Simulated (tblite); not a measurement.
## Saddle-point search of C7H10ClN

System: C7H10ClN, SMILES N#C[C@@H]1CCCC[C@@H]1Cl.
Method: GFN2-xTB saddle search (eigenvector following) and harmonic vibrations, gas phase (tblite 0.8.0).

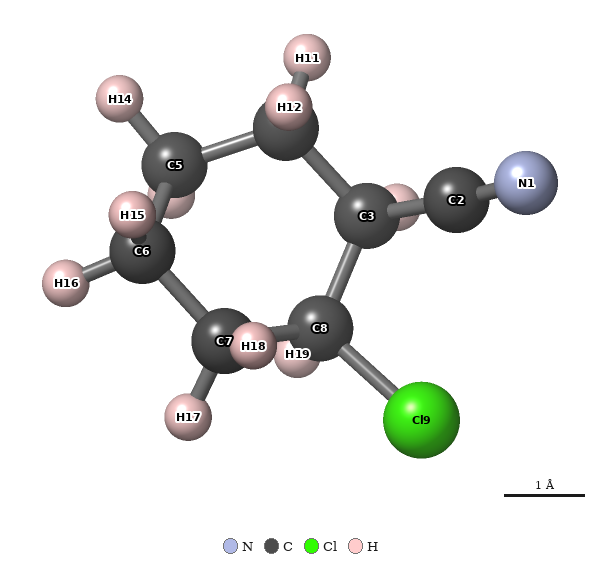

**Figure 1.** The starting structure (ball-and-stick view, seen at a tilt; atoms are numbered from 1 in the order of the input). Bond lengths as drawn: C–C 1.45 to 1.54 Å, C–Cl 1.80 Å, C–H 1.09 to 1.10 Å and C–N 1.14 Å.

**Input**
```
{"job": {"xc": "GFN2-xTB", "basis": "xTB", "kind": "saddle"}, "charge": 0, "multiplicity": 1}
N      2.266982     2.246050     1.387474
C      1.619813     1.704077     0.617710
C      0.742401     1.060097    -0.338780
C     -0.701205     1.211256     0.176321
C     -1.570205     0.071667    -0.329644
C     -1.121220    -1.222626     0.338307
C      0.393357    -1.475324     0.195197
C      1.145087    -0.407588    -0.598486
Cl     2.912709    -0.619782    -0.340022
H      0.856984     1.604471    -1.283553
H     -1.091087     2.178227    -0.142810
H     -0.705158     1.194920     1.269171
H     -1.495040    -0.010316    -1.415379
H     -2.613607     0.265149    -0.076951
H     -1.380002    -1.173523     1.395683
H     -1.673958    -2.059230    -0.092828
H      0.581253    -2.432947    -0.288876
H      0.838210    -1.528594     1.192241
H      0.994687    -0.605984    -1.664775
```

The first line tells a small driver script what to run in tblite; the rest is the geometry in Å.

Run on 1 CPU thread, shared host.

Run as:
```bash
OMP_NUM_THREADS=1 python <driver script> task.json out
```

**The program's output**
```
step      E/eV     max force
  0    -749.24172   0.5258
  1    -749.26937   0.1252
  2    -749.28199   0.2435
  3    -749.27626   0.0680
  4    -749.28464   0.0909
  5    -749.29261   0.1100
  6    -749.30040   0.0889
  7    -749.31053   0.1623
  8    -749.30466   0.0644
  9    -749.31040   0.0743
 10    -749.31589   0.0826
 11    -749.32117   0.0673
 12    -749.32805   0.1082
 13    -749.33435   0.1280
 14    -749.33996   0.1370
 15    -749.34492   0.1405
 16    -749.35098   0.0804
 17    -749.35512   0.1290
 18    -749.35554   0.0802
 19    -749.35562   0.0150
 20    -749.35563   0.0330
 21    -749.35563   0.0000
lowest wavenumbers (cm-1): -62.4 109.1 129.2 194.9 240.9 265.6
```

**Trajectory as extended XYZ (Å, eV, eV/Å), 6 of the 12 frames kept, from step=0 to step=21**
```
19
Properties=species:S:1:pos:R:3:forces:R:3 step=0 energy=-749.24172
N     2.2670    2.2461    1.3875   -0.0080  -0.0170   0.0100
C     1.6198    1.7041    0.6177    0.0120  -0.0220  -0.0020
C     0.7424    1.0601   -0.3388    0.1980   0.0160   0.2090
C    -0.7012    1.2113    0.1763   -0.0090   0.0060  -0.0090
C    -1.5702    0.0717   -0.3296   -0.0020  -0.0170   0.0040
C    -1.1212   -1.2226    0.3383   -0.0290  -0.1550  -0.2240
C     0.3934   -1.4753    0.1952    0.1770   0.2170   0.4270
C     1.1451   -0.4076   -0.5985   -0.3070  -0.0760  -0.4200
Cl    2.9127   -0.6198   -0.3400   -0.0120  -0.0010  -0.0020
H     0.8570    1.6045   -1.2836    0.0040   0.0120   0.0050
H    -1.0911    2.1782   -0.1428   -0.0180   0.0160  -0.0040
H    -0.7052    1.1949    1.2692    0.0030   0.0080  -0.0070
H    -1.4950   -0.0103   -1.4154    0.0000   0.0170  -0.0040
H    -2.6136    0.2651   -0.0770   -0.0110  -0.0040  -0.0190
H    -1.3800   -1.1735    1.3957    0.0010   0.0030   0.0270
H    -1.6740   -2.0592   -0.0928    0.0020   0.0030   0.0120
H     0.5813   -2.4329   -0.2889   -0.0090  -0.0180   0.0100
H     0.8382   -1.5286    1.1922   -0.0080   0.0030  -0.0080
H     0.9947   -0.6060   -1.6648    0.0150   0.0090  -0.0050
19
Properties=species:S:1:pos:R:3:forces:R:3 step=3 energy=-749.27626
N     2.2434    2.1571    1.4927   -0.0150  -0.0600   0.0040
C     1.6117    1.6452    0.6899    0.0080  -0.0180   0.0190
C     0.7530    1.0622   -0.3191    0.0210   0.0090   0.0110
C    -0.7131    1.2216    0.1408    0.0030   0.0050  -0.0020
C    -1.5622    0.0550   -0.3439    0.0010  -0.0020   0.0020
C    -1.1045   -1.2157    0.3646   -0.0050  -0.0130  -0.0180
C     0.4102   -1.4596    0.2073    0.0210   0.0310   0.0420
C     1.1144   -0.4021   -0.6389   -0.0250  -0.0010  -0.0360
Cl    2.8949   -0.6230   -0.4585   -0.0160  -0.0020  -0.0610
H     0.9179    1.6449   -1.2346    0.0100   0.0020   0.0200
H    -1.1044    2.1713   -0.2269    0.0030  -0.0070  -0.0060
H    -0.7512    1.2493    1.2331   -0.0010   0.0060  -0.0160
H    -1.4756   -0.0532   -1.4264   -0.0030   0.0040   0.0010
H    -2.6112    0.2438   -0.1100    0.0020  -0.0020   0.0000
H    -1.3404   -1.1163    1.4259   -0.0170  -0.0200  -0.0190
H    -1.6657   -2.0707   -0.0140    0.0230   0.0050  -0.0230
H     0.5847   -2.4237   -0.2739    0.0300   0.0000   0.0590
H     0.8829   -1.5000    1.1893   -0.0010   0.0650   0.0200
H     0.9154   -0.5864   -1.6974   -0.0380  -0.0020   0.0040
19
Properties=species:S:1:pos:R:3:forces:R:3 step=7 energy=-749.31053
N     2.1884    1.9775    1.6519   -0.0830  -0.1030  -0.0940
C     1.5805    1.5506    0.7824    0.0560   0.0220   0.0870
C     0.7596    1.0656   -0.3072    0.0190   0.0230   0.0120
C    -0.7289    1.2428    0.0789    0.0020   0.0120   0.0030
C    -1.5588    0.0391   -0.3489    0.0040   0.0030   0.0040
C    -1.0748   -1.1974    0.4028   -0.0010   0.0000  -0.0050
C     0.4365   -1.4390    0.2118    0.0120   0.0150   0.0140
C     1.0925   -0.3898   -0.6784   -0.0030   0.0020  -0.0160
Cl    2.8796   -0.6130   -0.6178   -0.0220   0.0000  -0.0480
H     0.9999    1.6901   -1.1775    0.0040  -0.0060   0.0300
H    -1.1153    2.1590   -0.3709    0.0110  -0.0220  -0.0020
H    -0.8100    1.3493    1.1646    0.0000   0.0070  -0.0320
H    -1.4839   -0.1111   -1.4273   -0.0040   0.0020   0.0060
H    -2.6083    0.2209   -0.1116    0.0010  -0.0010   0.0030
H    -1.2829   -1.0534    1.4648   -0.0130  -0.0160  -0.0150
H    -1.6406   -2.0704    0.0760    0.0200   0.0040  -0.0200
H     0.6058   -2.4133   -0.2504    0.0260   0.0030   0.0490
H     0.9393   -1.4473    1.1797   -0.0010   0.0550   0.0130
H     0.8214   -0.5602   -1.7230   -0.0270  -0.0010   0.0120
19
Properties=species:S:1:pos:R:3:forces:R:3 step=13 energy=-749.33435
N     2.1303    1.8173    1.7706   -0.0660  -0.0750  -0.0800
C     1.5475    1.4677    0.8512    0.0400   0.0140   0.0700
C     0.7638    1.0674   -0.2982    0.0140   0.0180   0.0110
C    -0.7391    1.2598    0.0277    0.0000   0.0120   0.0020
C    -1.5569    0.0293   -0.3471    0.0020   0.0040   0.0030
C    -1.0488   -1.1807    0.4320    0.0010   0.0000  -0.0030
C     0.4592   -1.4204    0.2133    0.0080   0.0100   0.0090
C     1.0778   -0.3786   -0.7095   -0.0020   0.0020  -0.0100
Cl    2.8640   -0.6016   -0.7370   -0.0150   0.0000  -0.0320
H     1.0616    1.7238   -1.1255    0.0020  -0.0060   0.0240
H    -1.1169    2.1417   -0.4921    0.0100  -0.0210  -0.0010
H    -0.8536    1.4362    1.1010    0.0010   0.0060  -0.0300
H    -1.4989   -0.1539   -1.4213   -0.0050   0.0010   0.0060
H    -2.6048    0.2066   -0.0994    0.0020   0.0000   0.0040
H    -1.2353   -1.0072    1.4933   -0.0080  -0.0110  -0.0090
H    -1.6160   -2.0657    0.1420    0.0140   0.0020  -0.0130
H     0.6267   -2.4034   -0.2298    0.0190   0.0030   0.0330
H     0.9845   -1.3993    1.1693    0.0000   0.0380   0.0070
H     0.7548   -0.5389   -1.7405   -0.0170  -0.0010   0.0080
19
Properties=species:S:1:pos:R:3:forces:R:3 step=17 energy=-749.35512
N     2.0675    1.6017    1.8815   -0.0640  -0.0330  -0.1070
C     1.5150    1.3610    0.9098    0.0520   0.0270   0.0880
C     0.7705    1.0684   -0.2967    0.0110   0.0060   0.0090
C    -0.7412    1.2783   -0.0219    0.0000   0.0040   0.0010
C    -1.5562    0.0281   -0.3375   -0.0020  -0.0010   0.0000
C    -1.0246   -1.1733    0.4422    0.0080  -0.0210   0.0160
C     0.4924   -1.3774    0.2408    0.0250  -0.0360   0.0230
C     1.0568   -0.3683   -0.7486    0.0050  -0.0230   0.0000
Cl    2.8344   -0.5956   -0.8986   -0.0210   0.0020  -0.0020
H     1.1230    1.7590   -1.0713   -0.0010  -0.0030   0.0070
H    -1.1078    2.1196   -0.6115    0.0020  -0.0030   0.0000
H    -0.8809    1.5296    1.0324    0.0000   0.0020  -0.0060
H    -1.5333   -0.1757   -1.4094   -0.0020   0.0010   0.0050
H    -2.5977    0.2042   -0.0621    0.0040   0.0000   0.0000
H    -1.2293   -1.0172    1.5033    0.0080  -0.0100  -0.0280
H    -1.5680   -2.0678    0.1327    0.0210   0.0230   0.0080
H     0.7004   -2.3864   -0.1243   -0.0130   0.0740   0.0310
H     1.0192   -1.2559    1.1920   -0.0420  -0.0100  -0.0710
H     0.6596   -0.5323   -1.7528    0.0100   0.0020   0.0250
19
Properties=species:S:1:pos:R:3:forces:R:3 step=21 energy=-749.35563
N     2.0643    1.5894    1.8846    0.0000   0.0000   0.0000
C     1.5142    1.3564    0.9107    0.0000   0.0000   0.0000
C     0.7716    1.0685   -0.2975    0.0000   0.0000   0.0000
C    -0.7402    1.2797   -0.0240    0.0000   0.0000   0.0000
C    -1.5565    0.0289   -0.3347    0.0000   0.0000   0.0000
C    -1.0233   -1.1751    0.4402    0.0000   0.0000   0.0000
C     0.4941   -1.3734    0.2441    0.0000   0.0000   0.0000
C     1.0560   -0.3686   -0.7496    0.0000   0.0000   0.0000
Cl    2.8316   -0.5969   -0.9069    0.0000   0.0000   0.0000
H     1.1262    1.7598   -1.0701    0.0000   0.0000   0.0000
H    -1.1065    2.1179   -0.6180    0.0000   0.0000   0.0000
H    -0.8799    1.5368    1.0287    0.0000   0.0000   0.0000
H    -1.5390   -0.1739   -1.4068    0.0000   0.0000   0.0000
H    -2.5965    0.2056   -0.0546    0.0000   0.0000   0.0000
H    -1.2323   -1.0280    1.5008    0.0000   0.0000   0.0000
H    -1.5616   -2.0685    0.1222    0.0000   0.0000   0.0000
H     0.7072   -2.3819   -0.1118    0.0000   0.0000   0.0000
H     1.0163   -1.2427    1.1938    0.0000   0.0000   0.0000
H     0.6544   -0.5339   -1.7510    0.0000   0.0000   0.0000
```

**Summary**

| quantity | value |
| --- | --- |
| outcome | converged |
| total energy | −749.3556 eV |
| point group | C1 |
| wall time | 6.6 s |
| peak memory | 0.2 GiB |

Hardware: one thread of Arm Neoverse V2. The machine was shared with other jobs.
